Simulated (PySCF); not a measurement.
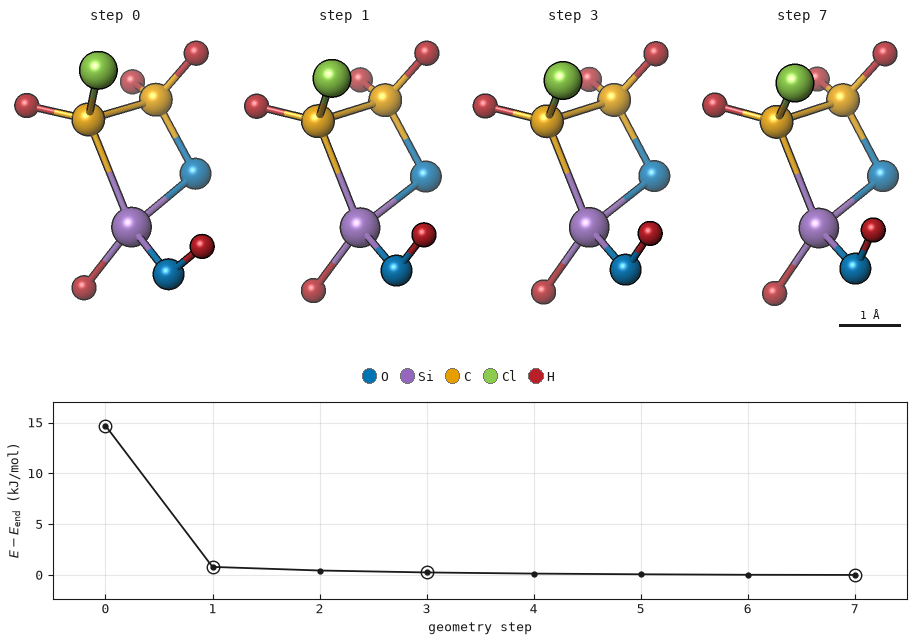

Frames of a relaxation of C$_{2}$H$_{5}$ClO$_{2}$Si, marked on the history of the run. A ball-and-stick model, seen from a free direction.

The start comes from GFN2-xTB. Its atoms were then displaced at random by about 0.01 Å.

The calculation used PBE0-D3(BJ)/def2-SVP geometry optimisation, gas phase (PySCF 2.14.0, density-fitted response routines). 

Q: Describe the path.

A: After 7 geometry steps the energy has fallen by 14.7 kJ/mol. The atom that moves furthest after the best rigid fit is an H atom (0.38 Å). By element the largest moves are H 0.38 Å, Cl 0.28 Å, O 0.12 Å, Si 0.06 Å, C 0.05 Å. Among the contacts that change: H–Si 1.439 → 1.479 Å, C–C 1.502 → 1.540 Å, C–O 1.396 → 1.434 Å, C–H 1.075 → 1.102 Å. Among the angles between lasting bonds that change: O–Si–C 122.1° → 115.1°, Si–O–H 121.0° → 114.5°, Si–C–Cl 116.6° → 111.4°. From step 0 to 1: an H atom moves most (0.23 Å), energy −13.9 kJ/mol. From step 1 to 3: an H atom moves most (0.06 Å), energy −0.55 kJ/mol. From step 3 to 7: an H atom moves most (0.12 Å), energy −0.25 kJ/mol.

```
step  E − E(0), kJ/mol
   0              0.00
   1            -13.90
   2            -14.26
   3            -14.45
   4            -14.56
   5            -14.63
   6            -14.68
   7            -14.69
```

The PBE0-D3(BJ)/def2-SVP geometry optimisation behind this (11 atoms in its input) needed 46 s of wall time on one thread of Arm Neoverse V1, with a peak memory of 0.49 GiB. The host was shared with other jobs.
